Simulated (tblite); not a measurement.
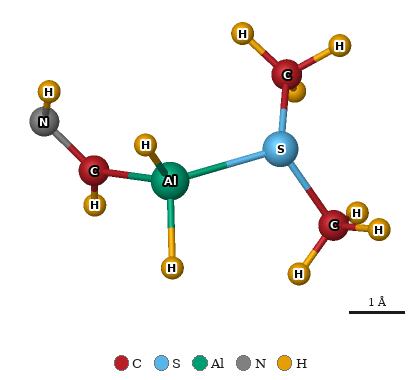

The structure as given in the input (ball-and-stick view, seen at a tilt). Sticks mark near contacts.

# Geometry relaxation, with input and output: C₃H₁₀AlNS

- system: C₃H₁₀AlNS
- method: GFN2-xTB geometry optimisation, gas phase (tblite 0.8.0)

It belongs to a series of runs on one base structure; here: H on Al replaced by CH=NH.

The input
```
{"job": {"kind": "relax", "xc": "GFN2-xTB", "basis": "xTB"}, "charge": 0, "multiplicity": 1}
C     -1.103200     1.672400     0.267800
S     -0.953600     0.146900    -0.562800
C     -2.098900    -1.084900     0.008800
Al     1.077300    -0.651100    -0.778600
C      2.279100    -0.322900     0.723200
N      3.274600     0.478800     0.541600
H     -1.981000     2.209300    -0.219600
H     -1.420600     1.558500     1.345900
H     -0.232300     2.349800     0.185500
H     -2.642200    -0.674000     0.869700
H     -1.545400    -1.999400     0.219600
H     -2.819800    -1.237800    -0.857000
H      1.763300    -0.251600    -2.156600
H      0.952600    -2.268600    -0.880100
H      2.092900    -0.799900     1.668800
H      3.349500     0.883200    -0.387600
```

The first line tells a small driver script what to run in tblite; the rest is the geometry in Å.

Run on 1 CPU thread, shared host.

Launch command:
```bash
OMP_NUM_THREADS=1 python <driver script> task.json out
```

Log
```
step      E/eV     max force
  0    -507.40845    3.956
  1    -507.92228    2.859
  2    -508.23609    1.536
  3    -508.39452    1.109
  4    -508.50136    0.800
  5    -508.55321    0.551
  6    -508.57881    0.402
  7    -508.60878    0.336
  8    -508.62893    0.347
  9    -508.64341    0.333
 10    -508.65923    0.343
 11    -508.67721    0.306
 12    -508.69201    0.440
 13    -508.70405    0.447
 14    -508.71454    0.297
 15    -508.72188    0.188
 16    -508.72686    0.196
 17    -508.73138    0.229
 18    -508.73537    0.185
 19    -508.73891    0.160
 20    -508.74199    0.162
 21    -508.74513    0.150
 22    -508.74882    0.170
 23    -508.75244    0.166
 24    -508.75501    0.121
 25    -508.75675    0.108
 26    -508.75874    0.121
 27    -508.76198    0.142
 28    -508.76642    0.167
 29    -508.77086    0.199
 30    -508.77480    0.184
 31    -508.77884    0.154
 32    -508.78331    0.182
 33    -508.78760    0.158
 34    -508.79050    0.115
 35    -508.79247    0.101
 36    -508.79485    0.129
 37    -508.79946    0.200
 38    -508.80694    0.248
 39    -508.81435    0.217
 40    -508.81945    0.194
 41    -508.82396    0.185
 42    -508.82760    0.157
 43    -508.83023    0.320
 44    -508.83538    0.175
 45    -508.83983    0.117
 46    -508.84357    0.185
 47    -508.84788    0.237
 48    -508.85326    0.220
 49    -508.85991    0.191
 50    -508.86531    0.243
 51    -508.87079    0.311
 52    -508.87696    0.274
 53    -508.88094    0.202
 54    -508.88369    0.132
 55    -508.88527    0.114
 56    -508.88755    0.126
 57    -508.89017    0.141
 58    -508.89370    0.144
 59    -508.89627    0.130
 60    -508.89821    0.101
 61    -508.90026    0.106
 62    -508.90281    0.141
 63    -508.90609    0.202
 64    -508.90948    0.184
 65    -508.91266    0.102
 66    -508.91491    0.101
 67    -508.91644    0.110
 68    -508.91763    0.110
 69    -508.91870    0.084
 70    -508.91936    0.071
 71    -508.91987    0.054
 72    -508.92035    0.061
 73    -508.92107    0.078
 74    -508.92234    0.127
 75    -508.92461    0.161
 76    -508.92807    0.167
 77    -508.93232    0.187
 78    -508.93711    0.182
 79    -508.94229    0.175
 80    -508.94316    0.325
 81    -508.94812    0.199
 82    -508.95071    0.142
 83    -508.95389    0.097
 84    -508.95541    0.119
 85    -508.95634    0.075
 86    -508.95726    0.063
 87    -508.95808    0.081
 88    -508.95887    0.067
 89    -508.95933    0.052
 90    -508.95958    0.050
 91    -508.95977    0.037
 92    -508.96001    0.056
 93    -508.96029    0.044
 94    -508.96051    0.023
 95    -508.96063    0.023
 96    -508.96070    0.023
 97    -508.96079    0.028
 98    -508.96096    0.033
 99    -508.96118    0.041
100    -508.96146    0.047
101    -508.96182    0.040
102    -508.96227    0.047
103    -508.96278    0.052
104    -508.96333    0.059
105    -508.96383    0.065
106    -508.96429    0.052
107    -508.96467    0.058
108    -508.96502    0.050
109    -508.96533    0.043
110    -508.96561    0.036
111    -508.96585    0.045
112    -508.96610    0.047
113    -508.96632    0.032
114    -508.96650    0.030
115    -508.96661    0.029
116    -508.96673    0.032
117    -508.96689    0.036
118    -508.96712    0.042
119    -508.96735    0.037
120    -508.96756    0.037
121    -508.96773    0.038
122    -508.96791    0.033
123    -508.96815    0.040
124    -508.96845    0.051
125    -508.96878    0.062
126    -508.96912    0.047
127    -508.96939    0.036
128    -508.96954    0.032
129    -508.96962    0.024
130    -508.96967    0.017
131    -508.96971    0.010
132    -508.96972    0.008
```

Trajectory as extended XYZ (Å, eV, eV/Å), 7 of the 133 frames kept, from step=0 to step=132
```
16
Properties=species:S:1:pos:R:3:forces:R:3 step=0 energy=-507.40845
C    -1.1032    1.6724    0.2678   -2.2290   2.3420   1.5020
S    -0.9536    0.1469   -0.5628    0.0220  -0.1060  -1.8110
C    -2.0989   -1.0849    0.0088   -1.6880  -0.0890  -0.3470
Al    1.0773   -0.6511   -0.7786    3.0290  -2.1950  -1.2870
C     2.2791   -0.3229    0.7232   -0.3190   1.6590  -0.9710
N     3.2746    0.4788    0.5416   -0.0180  -1.0680   1.4390
H    -1.9810    2.2093   -0.2196    0.9510  -0.3410   0.4750
H    -1.4206    1.5585    1.3459    0.6720   0.0230  -0.9410
H    -0.2323    2.3498    0.1855   -0.2530  -0.8310   0.0070
H    -2.6422   -0.6740    0.8697    0.1560  -0.4480  -0.1910
H    -1.5454   -1.9994    0.2196   -0.1650   0.1060   0.0730
H    -2.8198   -1.2378   -0.8570    0.7100  -0.0490   1.1520
H     1.7633   -0.2516   -2.1566   -0.6240   0.5860   0.1510
H     0.9526   -2.2686   -0.8801   -0.7750   0.4180   0.2110
H     2.0929   -0.7999    1.6688    0.9060   0.0290   0.8930
H     3.3495    0.8832   -0.3876   -0.3750  -0.0350  -0.3530
16
Properties=species:S:1:pos:R:3:forces:R:3 step=22 energy=-508.74882
C    -1.1654    1.6369    0.2328   -0.0060   0.0830   0.0650
S    -0.9898    0.1845   -0.8606   -0.0820   0.0150   0.0310
C    -2.0908   -1.0154   -0.0371   -0.0240  -0.0400   0.0100
Al    1.2685   -0.8790   -0.8336    0.0630   0.1460   0.0600
C     2.2940   -0.2744    0.8064   -0.0290  -0.0680  -0.0510
N     3.2772    0.5212    0.6210   -0.1270  -0.1010  -0.0080
H    -2.0113    2.2272   -0.1183    0.1000  -0.0610   0.0580
H    -1.3207    1.3202    1.2608    0.0460  -0.0180  -0.0780
H    -0.2509    2.2210    0.1711   -0.0290  -0.0410  -0.0680
H    -2.5212   -0.5675    0.8532    0.0390  -0.0100  -0.0640
H    -1.5070   -1.8964    0.2251   -0.0150   0.0130  -0.0200
H    -2.8787   -1.2840   -0.7372    0.0610   0.0070   0.0480
H     1.6671   -0.0984   -2.1257    0.0660   0.0260  -0.0310
H     0.6267   -2.2984   -0.9610   -0.0340  -0.0470   0.0370
H     2.2476   -0.6453    1.8429    0.0250   0.0980  -0.0200
H     3.3470    0.8567   -0.3513   -0.0530  -0.0010   0.0330
16
Properties=species:S:1:pos:R:3:forces:R:3 step=44 energy=-508.83538
C    -0.9739    1.5743    0.2009   -0.0420   0.1330   0.1050
S    -1.1534    0.2360   -1.0195    0.0440  -0.0690   0.0790
C    -2.0509   -1.0259   -0.0557    0.0060  -0.0360  -0.0370
Al    1.1406   -0.8023   -0.8075    0.0340   0.0690  -0.0750
C     2.0287   -0.2149    0.9050    0.0530   0.0070   0.0120
N     3.0395    0.5080    0.6050   -0.1130   0.0110   0.0200
H    -1.8750    2.1879    0.1833    0.0760  -0.1010   0.0170
H    -0.8028    1.1721    1.1976    0.0220  -0.0270  -0.1040
H    -0.1205    2.1811   -0.0942   -0.0090  -0.0550  -0.0290
H    -2.4811   -0.5817    0.8385    0.0780  -0.0140  -0.1160
H    -1.3490   -1.8268    0.1920   -0.0770   0.0500   0.0860
H    -2.8427   -1.4194   -0.6916    0.0850   0.0470   0.0580
H     1.7365   -0.0067   -2.0160   -0.0370   0.0310  -0.0360
H     0.6066   -2.2539   -1.0213   -0.0730  -0.0440   0.0270
H     2.0411   -0.4937    1.9646   -0.1030  -0.0310   0.0110
H     3.0488    0.7749   -0.3925    0.0570   0.0270  -0.0200
16
Properties=species:S:1:pos:R:3:forces:R:3 step=66 energy=-508.91491
C    -0.7893    1.5103    0.1855    0.0070  -0.0640  -0.0310
S    -1.1565    0.2234   -1.0469   -0.0180   0.0610   0.0370
C    -1.9833   -0.9975    0.0125    0.0270  -0.0180   0.0150
Al    1.1093   -0.8290   -0.9616    0.0270  -0.0450   0.0260
C     1.7937   -0.2192    0.8444    0.0540   0.0160  -0.0160
N     2.7531    0.6206    0.7484    0.0490  -0.0670   0.0180
H    -1.7157    2.0133    0.4440    0.0160   0.0570  -0.0110
H    -0.3276    1.0646    1.0614   -0.0240  -0.0110   0.0420
H    -0.0857    2.2024   -0.2674   -0.0600   0.0480  -0.0390
H    -2.5379   -0.4879    0.7931   -0.0060   0.0580  -0.0350
H    -1.2444   -1.6720    0.4452    0.0590  -0.0280   0.0250
H    -2.6667   -1.5557   -0.6193    0.0160  -0.0240  -0.0120
H     1.7135    0.0164   -2.1316   -0.0060   0.0050   0.0130
H     0.5459   -2.2722   -1.1883   -0.0130   0.0220  -0.0130
H     1.5899   -0.4679    1.8960   -0.0320  -0.0200  -0.0130
H     2.9941    0.8593   -0.2268   -0.1000   0.0120  -0.0050
16
Properties=species:S:1:pos:R:3:forces:R:3 step=88 energy=-508.95887
C    -0.8163    1.6202    0.1349   -0.0140   0.0250   0.0440
S    -1.1326    0.2759   -1.0449   -0.0170  -0.0210  -0.0230
C    -1.8244   -0.9584    0.0854    0.0260  -0.0110  -0.0250
Al    1.0764   -0.8829   -1.0120   -0.0120   0.0100  -0.0170
C     1.7249   -0.4239    0.8470   -0.0220  -0.0320   0.0340
N     2.5993    0.5064    0.8057    0.0580   0.0300  -0.0140
H    -1.7702    2.0567    0.4215    0.0520  -0.0070   0.0020
H    -0.2849    1.2412    1.0058   -0.0100   0.0250  -0.0600
H    -0.2073    2.3614   -0.3744   -0.0170  -0.0140   0.0100
H    -2.5958   -0.4896    0.6881    0.0060  -0.0150   0.0130
H    -1.0305   -1.3762    0.7109   -0.0260   0.0130  -0.0070
H    -2.2555   -1.7424   -0.5305   -0.0040   0.0100   0.0220
H     1.7300    0.0260   -2.1057   -0.0020  -0.0010   0.0120
H     0.4394   -2.2665   -1.3593    0.0060  -0.0160  -0.0020
H     1.5898   -0.8070    1.8677   -0.0150  -0.0110  -0.0120
H     2.7499    0.8679   -0.1516   -0.0080   0.0140   0.0220
16
Properties=species:S:1:pos:R:3:forces:R:3 step=110 energy=-508.96561
C    -0.8039    1.6345    0.0651   -0.0010  -0.0170  -0.0020
S    -1.1880    0.2668   -1.0694    0.0300   0.0190   0.0000
C    -1.8130   -0.9569    0.1086   -0.0120   0.0280  -0.0060
Al    1.0437   -0.8560   -1.0114    0.0010   0.0190  -0.0080
C     1.7129   -0.4672    0.8586    0.0080   0.0070  -0.0070
N     2.5953    0.4569    0.8867   -0.0100  -0.0120   0.0190
H    -1.7323    2.0314    0.4649   -0.0040   0.0000  -0.0150
H    -0.1566    1.2859    0.8661    0.0110   0.0040   0.0050
H    -0.2920    2.3979   -0.5135   -0.0260  -0.0180  -0.0040
H    -2.5841   -0.5003    0.7206   -0.0090   0.0080   0.0170
H    -0.9926   -1.3308    0.7264   -0.0080  -0.0250  -0.0020
H    -2.2360   -1.7673   -0.4780    0.0120   0.0000   0.0250
H     1.6851    0.0962   -2.0726    0.0060   0.0030  -0.0040
H     0.4317   -2.2480   -1.3734    0.0080  -0.0050  -0.0200
H     1.5851   -0.9405    1.8426    0.0120   0.0170  -0.0030
H     2.7371    0.9064   -0.0328   -0.0190  -0.0280   0.0060
16
Properties=species:S:1:pos:R:3:forces:R:3 step=132 energy=-508.96972
C    -0.8023    1.6429   -0.0005   -0.0040  -0.0010   0.0000
S    -1.1966    0.2328   -1.0747    0.0020   0.0040  -0.0020
C    -1.8081   -0.9464    0.1562    0.0040  -0.0050   0.0040
Al    1.0572   -0.8341   -1.0245   -0.0020  -0.0020  -0.0080
C     1.6995   -0.5326    0.8717   -0.0010   0.0020   0.0040
N     2.5671    0.4023    0.9487    0.0020   0.0010   0.0000
H    -1.7163    1.9859    0.4748   -0.0030   0.0040  -0.0010
H    -0.0611    1.3606    0.7440   -0.0020   0.0010   0.0000
H    -0.4044    2.4240   -0.6407    0.0040   0.0010  -0.0010
H    -2.5559   -0.4584    0.7737    0.0050  -0.0030   0.0000
H    -0.9814   -1.3193    0.7653    0.0030   0.0000  -0.0050
H    -2.2583   -1.7677   -0.3932   -0.0020   0.0010   0.0050
H     1.6920    0.1931   -2.0201   -0.0010   0.0020   0.0010
H     0.4814   -2.2156   -1.4740   -0.0010  -0.0020   0.0000
H     1.5738   -1.0503    1.8325   -0.0070  -0.0010   0.0000
H     2.7060    0.8918    0.0494    0.0030  -0.0020   0.0020
```

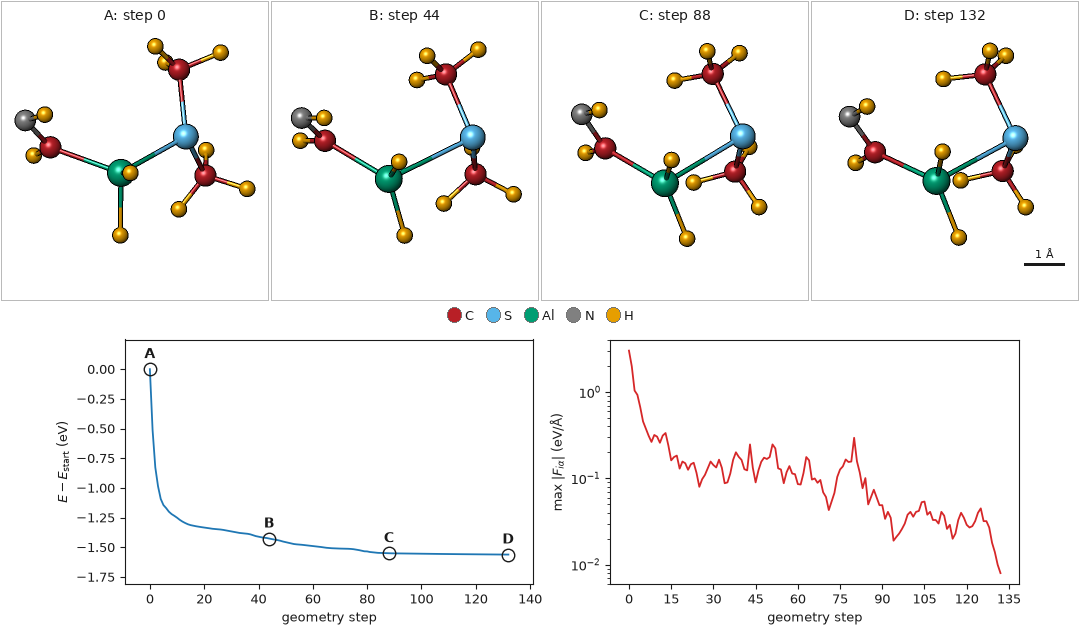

Frames of the relaxation (ball-and-stick view, seen at a tilt) above the curves, on which the letters mark them (steps are counted from 0).

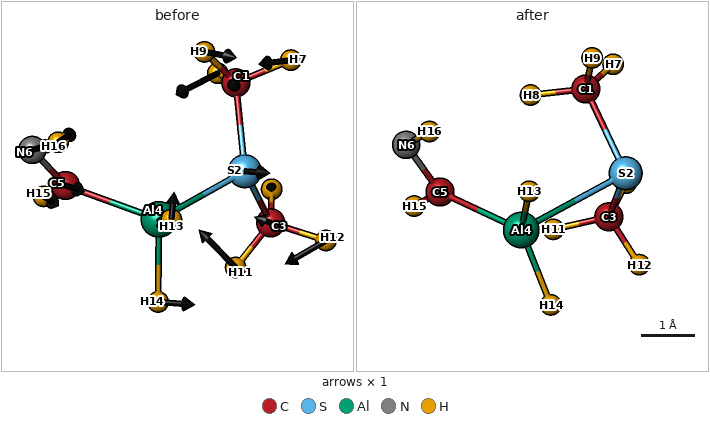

Before (left) and after (right) the relaxation, at one scale (ball-and-stick view, seen at a tilt). The black arrows give the displacements, at true length. The largest move after the best rigid fit is that of H8, 1.47 Å. By element the largest moves are H 1.47 Å, N 0.82 Å, C 0.61 Å, S 0.57 Å, Al 0.30 Å. Distances before and after: S2–Al4 2.193 → 2.494 Å, Al4–C5 1.951 → 2.025 Å, C1–S2 1.743 → 1.816 Å, Al4–H14 1.625 → 1.563 Å. Among the angles that change: C3–S2–Al4 112.1° → 90.7°, H13–Al4–H14 103.2° → 123.1°, C1–S2–Al4 116.4° → 97.1°. The energy falls by 1.561 eV in 132 geometry steps. Largest force component: 3 eV/Å at the start, 0.008 eV/Å at the end. (Atoms are counted from 1 in the order of the input.)

Results in brief

```csv
quantity,value
outcome,converged
total energy,−508.9697 eV
wall time,0.91 s
peak memory,0.18 GiB
```

Hardware used: one thread of Arm Neoverse V1. The machine was shared with other jobs.
